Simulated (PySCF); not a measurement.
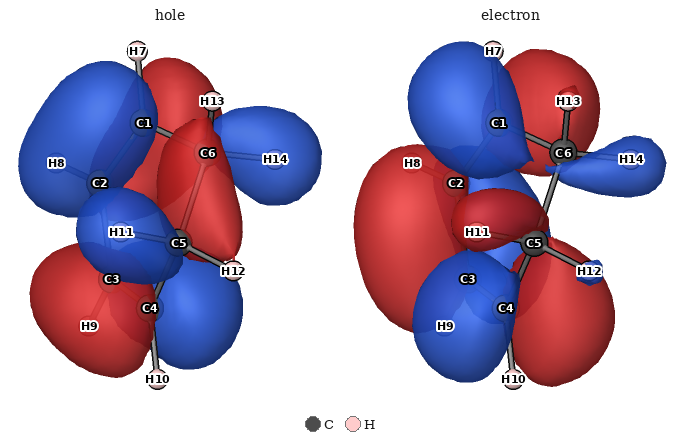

*C6H8, SMILES `C1=CC=CCC1`. Leading natural transition orbital pair of S₁ (TDA singlet states); the surfaces enclose about 78 % of each orbital's density.*

Method: CAM-B3LYP/def2-SVP; geometry: GFN2-xTB; program: PySCF. No frequency check shows the geometry to be a minimum. Without diffuse functions Rydberg states are missing, so the states' numbers hold for this basis only.

The calculation's input:

```python
import numpy as np
from pyscf import gto, scf, dft, tdscf
from pyscf.scf import atom_ks, atom_hf
from scipy.linalg import block_diag

def solve(mol, dm0=None, hcore=None):
    mf = (dft.UKS if mol.spin else dft.RKS)(mol, xc='camb3lyp')
    mf.grids.level = 3
    mf = mf.density_fit(auxbasis='def2-universal-jkfit')
    mf.conv_tol, mf.max_cycle = 1e-8, 80
    if hcore is not None:
        mf.get_hcore = lambda *args: hcore
    mf.kernel(dm0)
    if not mf.converged:
        mf = mf.newton().run(mf.mo_coeff, mf.mo_occ, max_cycle=30)
    assert mf.converged, 'SCF not converged'
    return mf

mol = gto.M(atom='''
C     -0.11208     1.40615     0.06424
C     -1.25056     0.71798     0.10702
C     -1.25056    -0.71798    -0.10702
C     -0.11208    -1.40615    -0.06424
C      1.18660    -0.72271     0.24918
C      1.18660     0.72271    -0.24918
H     -0.09347     2.47879     0.19031
H     -2.19718     1.20442     0.29132
H     -2.19718    -1.20442    -0.29132
H     -0.09347    -2.47879    -0.19031
H      1.32405    -0.73745     1.33800
H      2.02282    -1.26900    -0.19039
H      2.02282     1.26900     0.19039
H      1.32405     0.73745    -1.33800
''', basis='def2-svp', charge=0, spin=0, verbose=4)
mf = solve(mol)
td = mf.TDA()
td.nstates, td.singlet, td.conv_tol = 6, True, 1e-5
td.kernel()
td.analyze()
x, y = np.array([p[0] for p in td.xy]), np.array([p[1] + 0 * p[0] for p in td.xy])
f, mu = td.oscillator_strength(), td.transition_dipole()
nto = [td.get_nto(state=i + 1, verbose=4) for i in range(len(td.e))]
# spherically averaged free atoms, for the promolecule
atm = atom_ks.get_atm_nrks(mol, xc='camb3lyp')
pro = block_diag(*[(atm[a[0]][2] * atm[a[0]][3]) @ atm[a[0]][2].T for a in mol._atom])
np.savez('result.npz', e=td.e, f=f, ok=td.converged, w=[n[0] for n in nto], nto=[n[1] for n in nto], x=x, y=y, c=mf.mo_coeff, occ=mf.mo_occ, eps=mf.mo_energy, pro=pro, mu=mu)
```

Command:

```sh
OMP_NUM_THREADS=1 python input.py
```

The run took 2.3 min on 1 thread of Intel(R) Xeon(R) 6975P-C (Granite Rapids), with other jobs on the host, peak memory 0.73 GiB.

Question: Give its energy and the atoms that hole and electron lie on.

Answer: 5.36 eV (231 nm), f = 0.195 (bright); the leading pair carries 97 %; hole on C1 and C4 (20 % each), C2 and C3 (15 % each) and C5 and C6 (7 % each), electron on C1 and C4 (21 % each) and C2 and C3 (16 % each); their centroids lie 0.1 Å apart. In canonical orbitals it is mainly HOMO → LUMO (95 %). The HOMO–LUMO gap is 8.00 eV.
